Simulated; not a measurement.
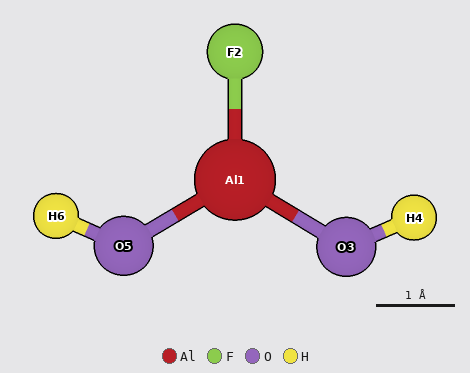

The starting structure (ball-and-stick view, seen at a tilt; atoms are numbered from 1 in the order of the input). Sticks mark near contacts. Bond lengths as drawn: Al–F 1.66 Å, Al–O 1.69 Å and H–O 0.96 Å.

Run report: AlH2O2F, molecular dynamics (part 1 of 2)

AlH2O2F, computed with RKS B3LYP-D4/def2-SVP.

It belongs to a series of runs on one base structure; here: dynamics from the start. Figures and captions count atoms from 1; the log counts them from 0 in places.

### Input
```yaml
crystal:
  periodic: [false, false, false]
  atoms:
    - { symbol: Al, position_ang: [-0.02481, -0.285229, -0.130819] }
    - { symbol: F, position_ang: [0.072951, -0.144592, 1.523606] }
    - { symbol: O, position_ang: [1.369702, -0.389859, -1.07652] }
    - { symbol: H, position_ang: [2.270685, -0.375659, -0.74424] }
    - { symbol: O, position_ang: [-1.521374, -0.327282, -0.910871] }
    - { symbol: H, position_ang: [-2.376954, -0.275979, -0.477556] }
basis:
  gaussian: { orbitals: def2-SVP }
hamiltonian:
  xc: b3lyp
  dispersion: d4
md:
  timestep: 0.5
  n_steps: 166
  ensemble: nve
  temperature: 300.0
  initial_velocities: maxwell_boltzmann
  seed: 721745
```

Launched with:
```bash
dft run input.yaml --threads 1 --pin off --max-ram 2048MiB --backend cpu --events-out ev --progress --plain --runs-dir out
```

### The program's output
```
Engine: dft, aarch64-unknown-linux-gnu
Functional definition: B3LYP
  parameter a0 = 0.2
  parameter ax = 0.72
  parameter ac = 0.81
  exchange = (1 - a0 - ax)*slater_x + ax*b88_x + a0*exact_x
  correlation = (1 - ac)*vwn_rpa_c + ac*lyp_c
689 factors; integrals over basis functions are off by at most 3.3e-4 eV
mean field evaluation 1: about -13426.9700 eV, gradient 8.2e1 eV
mean field evaluation 2: about -13402.3582 eV, gradient 1.4e2 eV
mean field evaluation 4: about -13438.2483 eV, gradient 8.2e0 eV
mean field evaluation 8: about -13438.3528 eV, gradient 6.3e-3 eV
mean field -13438.35278454 eV, -493.8503559893 hartree, gradient 4.8e-5 eV, S^2 0.000000; 0 other end points of the search recorded, 0 dependent functions left out
the calculation of the forces begins
reference -13438.35299287 eV, -493.8503636450 hartree; 20, 20 occupied and 50, 50 virtual orbitals, 689 factors
md step     0: t =     0.00 fs  T =   300.0 K  F+E_penalty+E_count = -13438.48981884 eV  E_kin = 0.155112 eV  conserved = -13438.33470684 eV  (23 SCF iters)
these checks for a lower state are left out or cut short: starts, cluster_reference, orbital_swaps, neighbouring_geometries, increment
689 factors; integrals over basis functions are off by at most 3.3e-4 eV
mean field evaluation 16: about -13438.3398 eV, gradient 3.3e-3 eV
mean field -13438.34716981 eV, -493.8501496516 hartree, gradient 5.3e-6 eV, S^2 0.000000; 0 other end points of the search recorded, 0 dependent functions left out
the calculation of the forces begins
reference -13438.34737842 eV, -493.8501573179 hartree; 20, 20 occupied and 50, 50 virtual orbitals, 689 factors
md step     1: t =     0.50 fs  T =   289.8 K  F+E_penalty+E_count = -13438.48432454 eV  E_kin = 0.149847 eV  conserved = -13438.33447779 eV  (28 SCF iters)
[... from here on the SCF iterations and repeated set-up lines of each step are left out, up to the last step ...]
md step     2: t =     1.00 fs  T =   264.6 K  F+E_penalty+E_count = -13438.47085017 eV  E_kin = 0.136796 eV  conserved = -13438.33405392 eV  (28 SCF iters)
md step     3: t =     1.50 fs  T =   236.3 K  F+E_penalty+E_count = -13438.45580706 eV  E_kin = 0.122158 eV  conserved = -13438.33364863 eV  (28 SCF iters)
md step     4: t =     2.00 fs  T =   216.7 K  F+E_penalty+E_count = -13438.44546337 eV  E_kin = 0.112040 eV  conserved = -13438.33342385 eV  (28 SCF iters)
md step     5: t =     2.50 fs  T =   212.6 K  F+E_penalty+E_count = -13438.44334868 eV  E_kin = 0.109897 eV  conserved = -13438.33345172 eV  (28 SCF iters)
md step     6: t =     3.00 fs  T =   223.1 K  F+E_penalty+E_count = -13438.44905687 eV  E_kin = 0.115344 eV  conserved = -13438.33371329 eV  (27 SCF iters)
md step     7: t =     3.50 fs  T =   240.6 K  F+E_penalty+E_count = -13438.45852900 eV  E_kin = 0.124416 eV  conserved = -13438.33411280 eV  (27 SCF iters)
md step     8: t =     4.00 fs  T =   253.6 K  F+E_penalty+E_count = -13438.46560860 eV  E_kin = 0.131115 eV  conserved = -13438.33449394 eV  (27 SCF iters)
md step     9: t =     4.50 fs  T =   251.2 K  F+E_penalty+E_count = -13438.46456808 eV  E_kin = 0.129901 eV  conserved = -13438.33466716 eV  (27 SCF iters)
md step    10: t =     5.00 fs  T =   229.3 K  F+E_penalty+E_count = -13438.45306710 eV  E_kin = 0.118583 eV  conserved = -13438.33448415 eV  (27 SCF iters)
md step    11: t =     5.50 fs  T =   194.0 K  F+E_penalty+E_count = -13438.43428845 eV  E_kin = 0.100316 eV  conserved = -13438.33397236 eV  (27 SCF iters)
md step    12: t =     6.00 fs  T =   160.3 K  F+E_penalty+E_count = -13438.41627626 eV  E_kin = 0.082857 eV  conserved = -13438.33341933 eV  (27 SCF iters)
md step    13: t =     6.50 fs  T =   143.6 K  F+E_penalty+E_count = -13438.40746230 eV  E_kin = 0.074238 eV  conserved = -13438.33322389 eV  (27 SCF iters)
md step    14: t =     7.00 fs  T =   149.3 K  F+E_penalty+E_count = -13438.41076676 eV  E_kin = 0.077218 eV  conserved = -13438.33354853 eV  (28 SCF iters)
md step    15: t =     7.50 fs  T =   168.5 K  F+E_penalty+E_count = -13438.42125781 eV  E_kin = 0.087110 eV  conserved = -13438.33414810 eV  (28 SCF iters)
md step    16: t =     8.00 fs  T =   184.0 K  F+E_penalty+E_count = -13438.42974517 eV  E_kin = 0.095145 eV  conserved = -13438.33460050 eV  (24 SCF iters)
md step    17: t =     8.50 fs  T =   182.6 K  F+E_penalty+E_count = -13438.42906916 eV  E_kin = 0.094414 eV  conserved = -13438.33465487 eV  (27 SCF iters)
md step    18: t =     9.00 fs  T =   161.9 K  F+E_penalty+E_count = -13438.41804174 eV  E_kin = 0.083695 eV  conserved = -13438.33434659 eV  (28 SCF iters)
md step    19: t =     9.50 fs  T =   130.1 K  F+E_penalty+E_count = -13438.40112949 eV  E_kin = 0.067245 eV  conserved = -13438.33388469 eV  (28 SCF iters)
md step    20: t =    10.00 fs  T =   100.3 K  F+E_penalty+E_count = -13438.38535069 eV  E_kin = 0.051854 eV  conserved = -13438.33349684 eV  (28 SCF iters)
md step    21: t =    10.50 fs  T =    83.9 K  F+E_penalty+E_count = -13438.37672024 eV  E_kin = 0.043386 eV  conserved = -13438.33333472 eV  (28 SCF iters)
md step    22: t =    11.00 fs  T =    85.8 K  F+E_penalty+E_count = -13438.37779593 eV  E_kin = 0.044352 eV  conserved = -13438.33344433 eV  (28 SCF iters)
md step    23: t =    11.50 fs  T =   102.7 K  F+E_penalty+E_count = -13438.38688813 eV  E_kin = 0.053112 eV  conserved = -13438.33377567 eV  (28 SCF iters)
md step    24: t =    12.00 fs  T =   125.0 K  F+E_penalty+E_count = -13438.39884278 eV  E_kin = 0.064638 eV  conserved = -13438.33420512 eV  (28 SCF iters)
md step    25: t =    12.50 fs  T =   140.2 K  F+E_penalty+E_count = -13438.40705351 eV  E_kin = 0.072498 eV  conserved = -13438.33455597 eV  (28 SCF iters)
md step    26: t =    13.00 fs  T =   138.6 K  F+E_penalty+E_count = -13438.40630592 eV  E_kin = 0.071670 eV  conserved = -13438.33463612 eV  (28 SCF iters)
md step    27: t =    13.50 fs  T =   118.7 K  F+E_penalty+E_count = -13438.39573016 eV  E_kin = 0.061395 eV  conserved = -13438.33433545 eV  (28 SCF iters)
md step    28: t =    14.00 fs  T =    90.0 K  F+E_penalty+E_count = -13438.38029531 eV  E_kin = 0.046529 eV  conserved = -13438.33376633 eV  (28 SCF iters)
md step    29: t =    14.50 fs  T =    68.8 K  F+E_penalty+E_count = -13438.36885597 eV  E_kin = 0.035565 eV  conserved = -13438.33329135 eV  (28 SCF iters)
md step    30: t =    15.00 fs  T =    68.4 K  F+E_penalty+E_count = -13438.36862210 eV  E_kin = 0.035343 eV  conserved = -13438.33327875 eV  (28 SCF iters)
md step    31: t =    15.50 fs  T =    89.0 K  F+E_penalty+E_count = -13438.37975804 eV  E_kin = 0.046005 eV  conserved = -13438.33375335 eV  (28 SCF iters)
md step    32: t =    16.00 fs  T =   117.4 K  F+E_penalty+E_count = -13438.39504526 eV  E_kin = 0.060686 eV  conserved = -13438.33435924 eV  (27 SCF iters)
md step    33: t =    16.50 fs  T =   136.2 K  F+E_penalty+E_count = -13438.40510975 eV  E_kin = 0.070418 eV  conserved = -13438.33469211 eV  (27 SCF iters)
md step    34: t =    17.00 fs  T =   135.2 K  F+E_penalty+E_count = -13438.40452542 eV  E_kin = 0.069924 eV  conserved = -13438.33460156 eV  (24 SCF iters)
md step    35: t =    17.50 fs  T =   116.2 K  F+E_penalty+E_count = -13438.39430262 eV  E_kin = 0.060093 eV  conserved = -13438.33420955 eV  (27 SCF iters)
md step    36: t =    18.00 fs  T =    89.9 K  F+E_penalty+E_count = -13438.38023305 eV  E_kin = 0.046479 eV  conserved = -13438.33375399 eV  (28 SCF iters)
md step    37: t =    18.50 fs  T =    69.3 K  F+E_penalty+E_count = -13438.36928439 eV  E_kin = 0.035842 eV  conserved = -13438.33344230 eV  (28 SCF iters)
md step    38: t =    19.00 fs  T =    63.7 K  F+E_penalty+E_count = -13438.36631531 eV  E_kin = 0.032933 eV  conserved = -13438.33338209 eV  (22 SCF iters)
md step    39: t =    19.50 fs  T =    74.9 K  F+E_penalty+E_count = -13438.37229409 eV  E_kin = 0.038719 eV  conserved = -13438.33357545 eV  (22 SCF iters)
md step    40: t =    20.00 fs  T =    97.2 K  F+E_penalty+E_count = -13438.38420656 eV  E_kin = 0.050264 eV  conserved = -13438.33394300 eV  (28 SCF iters)
md step    41: t =    20.50 fs  T =   119.9 K  F+E_penalty+E_count = -13438.39632778 eV  E_kin = 0.061980 eV  conserved = -13438.33434753 eV  (28 SCF iters)
md step    42: t =    21.00 fs  T =   131.2 K  F+E_penalty+E_count = -13438.40246536 eV  E_kin = 0.067853 eV  conserved = -13438.33461227 eV  (28 SCF iters)
md step    43: t =    21.50 fs  T =   124.2 K  F+E_penalty+E_count = -13438.39878121 eV  E_kin = 0.064213 eV  conserved = -13438.33456785 eV  (28 SCF iters)
md step    44: t =    22.00 fs  T =   100.9 K  F+E_penalty+E_count = -13438.38633337 eV  E_kin = 0.052169 eV  conserved = -13438.33416457 eV  (28 SCF iters)
md step    45: t =    22.50 fs  T =    73.5 K  F+E_penalty+E_count = -13438.37160732 eV  E_kin = 0.038013 eV  conserved = -13438.33359470 eV  (28 SCF iters)
md step    46: t =    23.00 fs  T =    58.3 K  F+E_penalty+E_count = -13438.36339603 eV  E_kin = 0.030151 eV  conserved = -13438.33324493 eV  (22 SCF iters)
md step    47: t =    23.50 fs  T =    65.0 K  F+E_penalty+E_count = -13438.36699012 eV  E_kin = 0.033595 eV  conserved = -13438.33339487 eV  (22 SCF iters)
md step    48: t =    24.00 fs  T =    89.3 K  F+E_penalty+E_count = -13438.38010619 eV  E_kin = 0.046168 eV  conserved = -13438.33393772 eV  (27 SCF iters)
md step    49: t =    24.50 fs  T =   116.0 K  F+E_penalty+E_count = -13438.39446384 eV  E_kin = 0.059989 eV  conserved = -13438.33447502 eV  (27 SCF iters)
md step    50: t =    25.00 fs  T =   129.6 K  F+E_penalty+E_count = -13438.40167121 eV  E_kin = 0.066999 eV  conserved = -13438.33467255 eV  (27 SCF iters)
md step    51: t =    25.50 fs  T =   123.5 K  F+E_penalty+E_count = -13438.39834395 eV  E_kin = 0.063868 eV  conserved = -13438.33447596 eV  (27 SCF iters)
md step    52: t =    26.00 fs  T =   102.7 K  F+E_penalty+E_count = -13438.38715573 eV  E_kin = 0.053100 eV  conserved = -13438.33405594 eV  (28 SCF iters)
md step    53: t =    26.50 fs  T =    78.8 K  F+E_penalty+E_count = -13438.37439279 eV  E_kin = 0.040749 eV  conserved = -13438.33364374 eV  (24 SCF iters)
md step    54: t =    27.00 fs  T =    63.8 K  F+E_penalty+E_count = -13438.36640198 eV  E_kin = 0.032992 eV  conserved = -13438.33340969 eV  (28 SCF iters)
md step    55: t =    27.50 fs  T =    64.7 K  F+E_penalty+E_count = -13438.36685826 eV  E_kin = 0.033437 eV  conserved = -13438.33342088 eV  (21 SCF iters)
md step    56: t =    28.00 fs  T =    81.2 K  F+E_penalty+E_count = -13438.37561594 eV  E_kin = 0.041963 eV  conserved = -13438.33365320 eV  (28 SCF iters)
md step    57: t =    28.50 fs  T =   106.4 K  F+E_penalty+E_count = -13438.38904499 eV  E_kin = 0.055026 eV  conserved = -13438.33401922 eV  (28 SCF iters)
md step    58: t =    29.00 fs  T =   129.7 K  F+E_penalty+E_count = -13438.40144854 eV  E_kin = 0.067063 eV  conserved = -13438.33438599 eV  (28 SCF iters)
md step    59: t =    29.50 fs  T =   140.5 K  F+E_penalty+E_count = -13438.40723986 eV  E_kin = 0.072651 eV  conserved = -13438.33458895 eV  (28 SCF iters)
md step    60: t =    30.00 fs  T =   133.6 K  F+E_penalty+E_count = -13438.40354763 eV  E_kin = 0.069065 eV  conserved = -13438.33448249 eV  (28 SCF iters)
md step    61: t =    30.50 fs  T =   112.8 K  F+E_penalty+E_count = -13438.39235706 eV  E_kin = 0.058303 eV  conserved = -13438.33405388 eV  (28 SCF iters)
md step    62: t =    31.00 fs  T =    90.8 K  F+E_penalty+E_count = -13438.38047626 eV  E_kin = 0.046952 eV  conserved = -13438.33352425 eV  (28 SCF iters)
md step    63: t =    31.50 fs  T =    82.7 K  F+E_penalty+E_count = -13438.37602673 eV  E_kin = 0.042764 eV  conserved = -13438.33326298 eV  (28 SCF iters)
md step    64: t =    32.00 fs  T =    95.6 K  F+E_penalty+E_count = -13438.38293636 eV  E_kin = 0.049452 eV  conserved = -13438.33348469 eV  (28 SCF iters)
md step    65: t =    32.50 fs  T =   123.4 K  F+E_penalty+E_count = -13438.39783058 eV  E_kin = 0.063801 eV  conserved = -13438.33402973 eV  (27 SCF iters)
md step    66: t =    33.00 fs  T =   150.6 K  F+E_penalty+E_count = -13438.41237965 eV  E_kin = 0.077870 eV  conserved = -13438.33450968 eV  (27 SCF iters)
md step    67: t =    33.50 fs  T =   163.3 K  F+E_penalty+E_count = -13438.41905256 eV  E_kin = 0.084410 eV  conserved = -13438.33464212 eV  (27 SCF iters)
md step    68: t =    34.00 fs  T =   156.8 K  F+E_penalty+E_count = -13438.41547583 eV  E_kin = 0.081061 eV  conserved = -13438.33441466 eV  (27 SCF iters)
md step    69: t =    34.50 fs  T =   137.0 K  F+E_penalty+E_count = -13438.40483547 eV  E_kin = 0.070829 eV  conserved = -13438.33400654 eV  (28 SCF iters)
md step    70: t =    35.00 fs  T =   115.4 K  F+E_penalty+E_count = -13438.39327511 eV  E_kin = 0.059643 eV  conserved = -13438.33363191 eV  (28 SCF iters)
md step    71: t =    35.50 fs  T =   102.8 K  F+E_penalty+E_count = -13438.38659080 eV  E_kin = 0.053155 eV  conserved = -13438.33343583 eV  (24 SCF iters)
md step    72: t =    36.00 fs  T =   105.3 K  F+E_penalty+E_count = -13438.38788589 eV  E_kin = 0.054419 eV  conserved = -13438.33346701 eV  (27 SCF iters)
md step    73: t =    36.50 fs  T =   121.9 K  F+E_penalty+E_count = -13438.39671687 eV  E_kin = 0.063021 eV  conserved = -13438.33369586 eV  (28 SCF iters)
md step    74: t =    37.00 fs  T =   146.0 K  F+E_penalty+E_count = -13438.40952059 eV  E_kin = 0.075479 eV  conserved = -13438.33404119 eV  (28 SCF iters)
md step    75: t =    37.50 fs  T =   167.4 K  F+E_penalty+E_count = -13438.42093519 eV  E_kin = 0.086553 eV  conserved = -13438.33438232 eV  (28 SCF iters)
md step    76: t =    38.00 fs  T =   176.4 K  F+E_penalty+E_count = -13438.42578239 eV  E_kin = 0.091215 eV  conserved = -13438.33456723 eV  (28 SCF iters)
md step    77: t =    38.50 fs  T =   168.3 K  F+E_penalty+E_count = -13438.42146898 eV  E_kin = 0.087009 eV  conserved = -13438.33445971 eV  (28 SCF iters)
md step    78: t =    39.00 fs  T =   146.9 K  F+E_penalty+E_count = -13438.40998247 eV  E_kin = 0.075934 eV  conserved = -13438.33404810 eV  (28 SCF iters)
md step    79: t =    39.50 fs  T =   124.4 K  F+E_penalty+E_count = -13438.39785269 eV  E_kin = 0.064311 eV  conserved = -13438.33354146 eV  (28 SCF iters)
md step    80: t =    40.00 fs  T =   115.2 K  F+E_penalty+E_count = -13438.39283823 eV  E_kin = 0.059549 eV  conserved = -13438.33328941 eV  (28 SCF iters)
md step    81: t =    40.50 fs  T =   126.1 K  F+E_penalty+E_count = -13438.39871796 eV  E_kin = 0.065221 eV  conserved = -13438.33349731 eV  (28 SCF iters)
md step    82: t =    41.00 fs  T =   151.4 K  F+E_penalty+E_count = -13438.41231866 eV  E_kin = 0.078301 eV  conserved = -13438.33401732 eV  (27 SCF iters)
md step    83: t =    41.50 fs  T =   176.4 K  F+E_penalty+E_count = -13438.42569081 eV  E_kin = 0.091210 eV  conserved = -13438.33448108 eV  (27 SCF iters)
md step    84: t =    42.00 fs  T =   187.5 K  F+E_penalty+E_count = -13438.43156222 eV  E_kin = 0.096946 eV  conserved = -13438.33461580 eV  (27 SCF iters)
md step    85: t =    42.50 fs  T =   180.1 K  F+E_penalty+E_count = -13438.42754086 eV  E_kin = 0.093137 eV  conserved = -13438.33440428 eV  (27 SCF iters)
md step    86: t =    43.00 fs  T =   159.7 K  F+E_penalty+E_count = -13438.41657862 eV  E_kin = 0.082564 eV  conserved = -13438.33401428 eV  (27 SCF iters)
md step    87: t =    43.50 fs  T =   137.1 K  F+E_penalty+E_count = -13438.40454404 eV  E_kin = 0.070895 eV  conserved = -13438.33364950 eV  (27 SCF iters)
md step    88: t =    44.00 fs  T =   123.1 K  F+E_penalty+E_count = -13438.39708387 eV  E_kin = 0.063634 eV  conserved = -13438.33344962 eV  (28 SCF iters)
md step    89: t =    44.50 fs  T =   123.6 K  F+E_penalty+E_count = -13438.39736475 eV  E_kin = 0.063900 eV  conserved = -13438.33346454 eV  (24 SCF iters)
md step    90: t =    45.00 fs  T =   138.3 K  F+E_penalty+E_count = -13438.40520038 eV  E_kin = 0.071529 eV  conserved = -13438.33367161 eV  (28 SCF iters)
md step    91: t =    45.50 fs  T =   161.2 K  F+E_penalty+E_count = -13438.41736845 eV  E_kin = 0.083369 eV  conserved = -13438.33399967 eV  (28 SCF iters)
md step    92: t =    46.00 fs  T =   182.6 K  F+E_penalty+E_count = -13438.42877163 eV  E_kin = 0.094434 eV  conserved = -13438.33433806 eV  (28 SCF iters)
md step    93: t =    46.50 fs  T =   192.9 K  F+E_penalty+E_count = -13438.43426258 eV  E_kin = 0.099722 eV  conserved = -13438.33454098 eV  (29 SCF iters)
md step    94: t =    47.00 fs  T =   186.6 K  F+E_penalty+E_count = -13438.43095763 eV  E_kin = 0.096489 eV  conserved = -13438.33446828 eV  (28 SCF iters)
md step    95: t =    47.50 fs  T =   166.8 K  F+E_penalty+E_count = -13438.42030944 eV  E_kin = 0.086221 eV  conserved = -13438.33408893 eV  (28 SCF iters)
md step    96: t =    48.00 fs  T =   144.6 K  F+E_penalty+E_count = -13438.40837189 eV  E_kin = 0.074787 eV  conserved = -13438.33358519 eV  (28 SCF iters)
md step    97: t =    48.50 fs  T =   134.6 K  F+E_penalty+E_count = -13438.40287618 eV  E_kin = 0.069578 eV  conserved = -13438.33329824 eV  (28 SCF iters)
md step    98: t =    49.00 fs  T =   144.4 K  F+E_penalty+E_count = -13438.40812971 eV  E_kin = 0.074670 eV  conserved = -13438.33346003 eV  (28 SCF iters)
md step    99: t =    49.50 fs  T =   169.6 K  F+E_penalty+E_count = -13438.42165396 eV  E_kin = 0.087692 eV  conserved = -13438.33396147 eV  (27 SCF iters)
md step   100: t =    50.00 fs  T =   196.0 K  F+E_penalty+E_count = -13438.43579961 eV  E_kin = 0.101353 eV  conserved = -13438.33444651 eV  (27 SCF iters)
md step   101: t =    50.50 fs  T =   209.6 K  F+E_penalty+E_count = -13438.44300770 eV  E_kin = 0.108386 eV  conserved = -13438.33462217 eV  (27 SCF iters)
md step   102: t =    51.00 fs  T =   204.7 K  F+E_penalty+E_count = -13438.44029046 eV  E_kin = 0.105847 eV  conserved = -13438.33444348 eV  (27 SCF iters)
md step   103: t =    51.50 fs  T =   185.8 K  F+E_penalty+E_count = -13438.43010678 eV  E_kin = 0.096043 eV  conserved = -13438.33406335 eV  (27 SCF iters)
md step   104: t =    52.00 fs  T =   163.4 K  F+E_penalty+E_count = -13438.41817108 eV  E_kin = 0.084485 eV  conserved = -13438.33368655 eV  (28 SCF iters)
md step   105: t =    52.50 fs  T =   148.6 K  F+E_penalty+E_count = -13438.41031223 eV  E_kin = 0.076849 eV  conserved = -13438.33346307 eV  (28 SCF iters)
md step   106: t =    53.00 fs  T =   148.2 K  F+E_penalty+E_count = -13438.41006292 eV  E_kin = 0.076608 eV  conserved = -13438.33345497 eV  (28 SCF iters)
md step   107: t =    53.50 fs  T =   162.4 K  F+E_penalty+E_count = -13438.41759873 eV  E_kin = 0.083950 eV  conserved = -13438.33364860 eV  (24 SCF iters)
md step   108: t =    54.00 fs  T =   185.5 K  F+E_penalty+E_count = -13438.42991025 eV  E_kin = 0.095933 eV  conserved = -13438.33397706 eV  (28 SCF iters)
md step   109: t =    54.50 fs  T =   208.0 K  F+E_penalty+E_count = -13438.44189149 eV  E_kin = 0.107562 eV  conserved = -13438.33432992 eV  (27 SCF iters)
md step   110: t =    55.00 fs  T =   219.7 K  F+E_penalty+E_count = -13438.44816212 eV  E_kin = 0.113605 eV  conserved = -13438.33455717 eV  (27 SCF iters)
md step   111: t =    55.50 fs  T =   214.6 K  F+E_penalty+E_count = -13438.44545511 eV  E_kin = 0.110947 eV  conserved = -13438.33450801 eV  (27 SCF iters)
md step   112: t =    56.00 fs  T =   194.8 K  F+E_penalty+E_count = -13438.43486205 eV  E_kin = 0.100726 eV  conserved = -13438.33413556 eV  (27 SCF iters)
md step   113: t =    56.50 fs  T =   171.6 K  F+E_penalty+E_count = -13438.42233557 eV  E_kin = 0.088723 eV  conserved = -13438.33361232 eV  (27 SCF iters)
md step   114: t =    57.00 fs  T =   159.8 K  F+E_penalty+E_count = -13438.41589852 eV  E_kin = 0.082608 eV  conserved = -13438.33329019 eV  (27 SCF iters)
md step   115: t =    57.50 fs  T =   168.2 K  F+E_penalty+E_count = -13438.42037482 eV  E_kin = 0.086946 eV  conserved = -13438.33342857 eV  (27 SCF iters)
md step   116: t =    58.00 fs  T =   192.8 K  F+E_penalty+E_count = -13438.43362902 eV  E_kin = 0.099693 eV  conserved = -13438.33393584 eV  (27 SCF iters)
md step   117: t =    58.50 fs  T =   219.5 K  F+E_penalty+E_count = -13438.44792822 eV  E_kin = 0.113482 eV  conserved = -13438.33444634 eV  (27 SCF iters)
md step   118: t =    59.00 fs  T =   233.4 K  F+E_penalty+E_count = -13438.45533365 eV  E_kin = 0.120690 eV  conserved = -13438.33464398 eV  (27 SCF iters)
md step   119: t =    59.50 fs  T =   228.3 K  F+E_penalty+E_count = -13438.45251706 eV  E_kin = 0.118048 eV  conserved = -13438.33446913 eV  (27 SCF iters)
md step   120: t =    60.00 fs  T =   208.5 K  F+E_penalty+E_count = -13438.44186285 eV  E_kin = 0.107787 eV  conserved = -13438.33407560 eV  (27 SCF iters)
md step   121: t =    60.50 fs  T =   184.9 K  F+E_penalty+E_count = -13438.42927537 eV  E_kin = 0.095596 eV  conserved = -13438.33367907 eV  (27 SCF iters)
```

Time and hardware: the B3LYP-D4/def2-SVP dynamics run behind this (6 atoms in its input) took 4.8 min of wall time on one thread of Arm Neoverse V2, with a peak memory of 0.12 GiB. The host was shared, so the time is rough. The program was a development build.
